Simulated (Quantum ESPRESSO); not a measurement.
# Changing pseudopotentials: SPMS norm-conserving against GBRV, 9 surfaces

How far does the work function move when only the pseudopotential set and its cutoffs are swapped on fixed atoms, and is the shift the same for all surfaces?

How it was computed: Quantum ESPRESSO 7.5 (pw.x, pp.x): slabs at the tabulated lattice constant, outer layers relaxed under PBE by the unnamed code (PAW) or by pw.x, 16 to 19 Å of vacuum, cold smearing of 0.02 Ry, SCF threshold 1e-7 Ry, k-spacings of 0.17 to 0.35 Å⁻¹ (2π included); slabs of magnetic metals were started with moments, and † marks those that keep one. The work function is the vacuum level of the electrostatic potential less the Fermi level. Covered slabs use open boundaries (ESM, bc1). The reference is PBE with GBRV ultrasoft files; atoms and mesh stay.

The runs side by side:

| surface | PBE, GBRV (eV) | PBE, SPMS norm-conserving (eV) | shift (eV) | cutoff (Ry), new and old | CPU time, new over old |
| --- | --- | --- | --- | --- | --- |
| Au(111), 5 layers | 5.33 | 5.32 | −0.01 | 60, 40 | 2.2 |
| Be(0001), 4 layers + Co on top | 5.39 | 5.39 | 0.00 | 60, 40 | 0.6 |
| Be(0001), 6 layers | 5.42 | 5.42 | 0.00 | 60, 40 | 1.5 |
| Os(0001), 4 layers + Pt on hcp | 5.43 | 5.43 | +0.01 | 60, 40 | 1.4 |
| Nb(110), 5 layers + B on top | 5.45 | 5.44 | −0.01 | 60, 40 | 2.2 |
| Pt(111), 5 layers + C on hcp | 6.33 | 6.34 | +0.01 | 60, 40 | 1.7 |
| Ti(0001), 4 layers + C on hcp | 6.53 | 6.52 | −0.01 | 60, 40 | 1.8 |
| Mo(100), 5 layers + H on top | 6.54 | 6.54 | 0.00 | 60, 40 | 2.1 |
| Ca(111), 5 layers + H on top | 7.02 | 7.03 | +0.01 | 60, 40 | 2.2 |

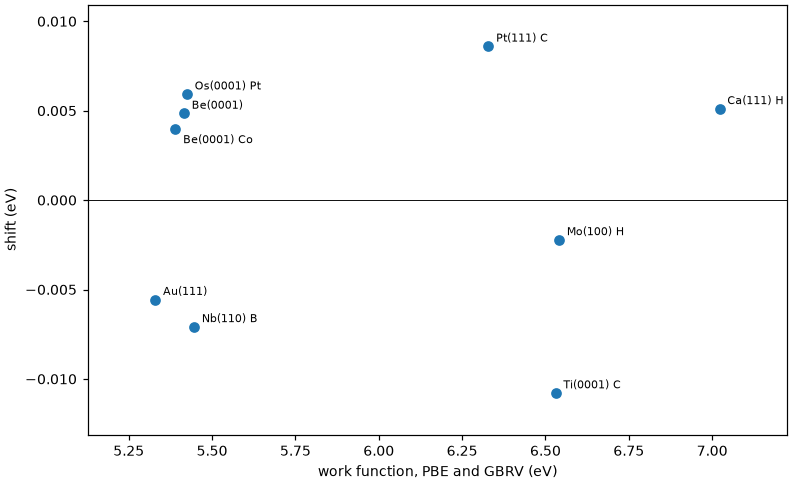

Shift of the work function against its PBE value.

What this shows: The shift runs from −0.01 eV (Ti(0001), 4 layers + C on hcp) to +0.01 eV (Pt(111), 5 layers + C on hcp), with a median of 0.00 eV. It is nearly rigid: all surfaces lie within 0.05 eV of the median. 9 of 9 surfaces move by under 0.03 eV. The new level costs 1.8 times the reference's CPU time in the median.

Caveats: Rows were grouped by their PBE work function; over all 37 surfaces run at this level the shift spans −0.09 to +0.02 eV. Levels carry 0.01 to 0.02 eV of SCF slack. CPU times come from shared hosts of several kinds and are rough.

Measured cost of this study's runs, whether or not they are used above (PBE), on shared hosts:

| program | run | formula | atoms | k-mesh | cutoff | hardware | runs | wall time |
| --- | --- | --- | --- | --- | --- | --- | --- | --- |
| Quantum ESPRESSO's pw.x | SCF | Au | 5 | 12×12×1 | 40 Ry to 60 Ry | 4 MPI ranks of Intel Xeon Platinum 8259CL at 2.50GHz (Skylake/Cascade Lake) | 2 | 59 s to 2.2 min each |
| Quantum ESPRESSO's pp.x | post-processing | Au | 5 | – | – | 4 MPI ranks of Intel Xeon Platinum 8259CL at 2.50GHz (Skylake/Cascade Lake) | 2 | 1.8 s each |
| Quantum ESPRESSO's pw.x | SCF | Be4Co; Ca5H | 5 to 6 | 6×6×1 to 12×12×1 | 40 Ry to 60 Ry | 2 MPI ranks of Arm Neoverse V1 | 6 | 91 s to 4.9 min each |
| Quantum ESPRESSO's pp.x | post-processing | Be4Co; Ca5H | 5 to 6 | – | – | 2 MPI ranks of Arm Neoverse V1 | 2 | 0.96 to 1.2 s each |
| Quantum ESPRESSO's pw.x | SCF | Be | 6 | 12×12×1 | 40 Ry to 60 Ry | 2 MPI ranks of Arm Neoverse N1 | 2 | 33 to 50 s each |
| Quantum ESPRESSO's pp.x | post-processing | Be | 6 | – | – | 2 MPI ranks of Arm Neoverse N1 | 2 | 0.83 to 1.1 s each |
| Quantum ESPRESSO's pw.x | SCF | various | 5 to 6 | 8×8×1 to 12×12×1 | 40 Ry to 60 Ry | 4 MPI ranks of Arm Neoverse V2 | 15 | 80 s to 9.9 min each |
| Quantum ESPRESSO's pp.x | post-processing | various | 5 to 6 | – | – | 4 MPI ranks of Arm Neoverse V2 | 5 | 0.79 to 1.1 s each |

Each time is that of one step. Some steps read the files of earlier runs, which need not all be listed here.
